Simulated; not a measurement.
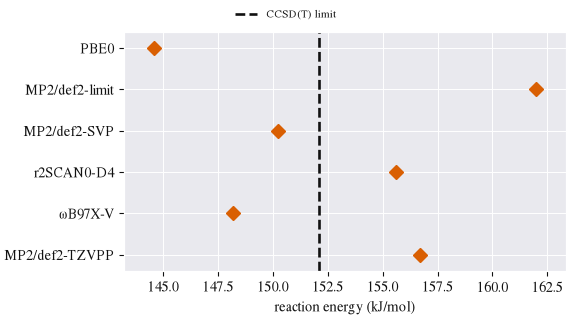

Electronic reaction energy of CH₅AlClN (C[NH][AlH][Cl]) + H₂ ([H][H]) → CH₆AlN (C[NH][AlH2]) + HCl (Cl) (SMILES in brackets) at several levels (functionals in def2-TZVPP unless a basis is named), isolated molecules at PBE0-D4 triple-zeta geometries, minima by their frequencies, no zero-point or thermal terms. The line is frozen-core CCSD(T) at the basis limit (MP2 extrapolated from triple and quadruple zeta, plus CCSD(T) less MP2 in a smaller set). No dispersion term is added to PBE0. The distance of MP2/def2-SVP and MP2/def2-TZVPP to the limit includes basis error. The limit lies 5.3 kJ/mol from CCSD(T)/def2-TZVPP, so the line itself is uncertain by a part of that.

What range do the values span, the line included?

From 144.6 kJ/mol (PBE0) to 162.0 kJ/mol (MP2/def2-limit).

Which level comes closest to the line (CCSD(T) limit), and which misses most?

Closest MP2/def2-SVP (150.2 kJ/mol), against 152.1 kJ/mol; farthest MP2/def2-limit (162.0 kJ/mol).

Known limits of this run: one conformer of each flexible molecule.
